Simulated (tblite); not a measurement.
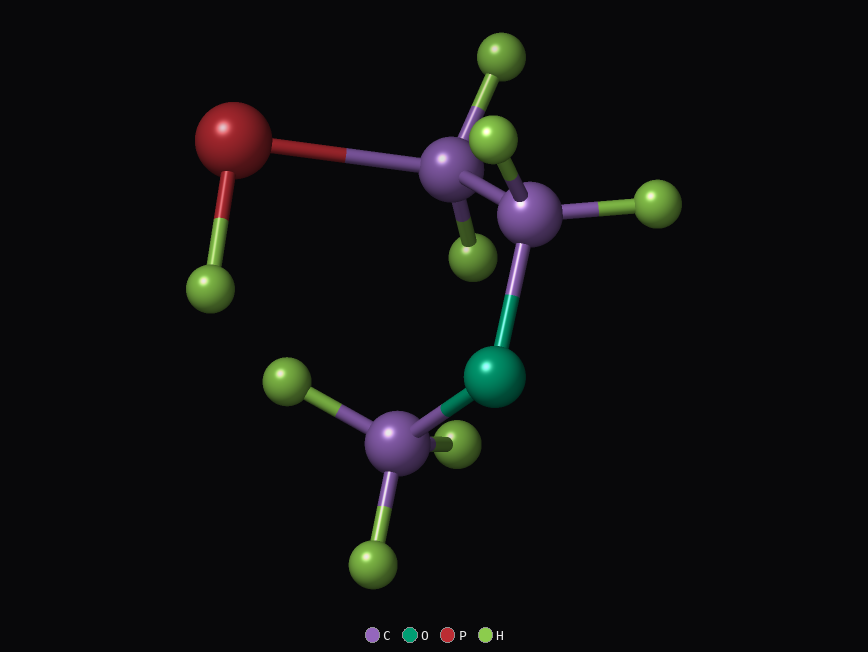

A ball-and-stick model of a molecule. Every bond is drawn as one stick, whatever its order.

The species has charge −1 and is a spin singlet. Geometry: a distorted geometry made from a computed force field or distance geometry start structure, not a minimum.

Count the atoms of each element.

Answer. C3H8OP(-), 13 atoms: 3 carbon, 8 hydrogen, 1 oxygen and 1 phosphorus.

How many bonds of each kind are drawn?

Answer. 7 C–H, 2 C–O, 1 C–C, 1 C–P, 1 P–H.

Name some functional groups or characteristic bonds that it holds.

Answer. Among them: ether.

Describe its rings.

Answer. It has no ring.

Give a SMILES string for it.

Answer. COCC[PH-]

Timing: the GFN2-xTB geometry optimisation behind this (13 atoms in its input) needed 0.39 s on one thread of Arm Neoverse V1, with a peak memory of 0.18 GiB. The host was shared with other jobs.
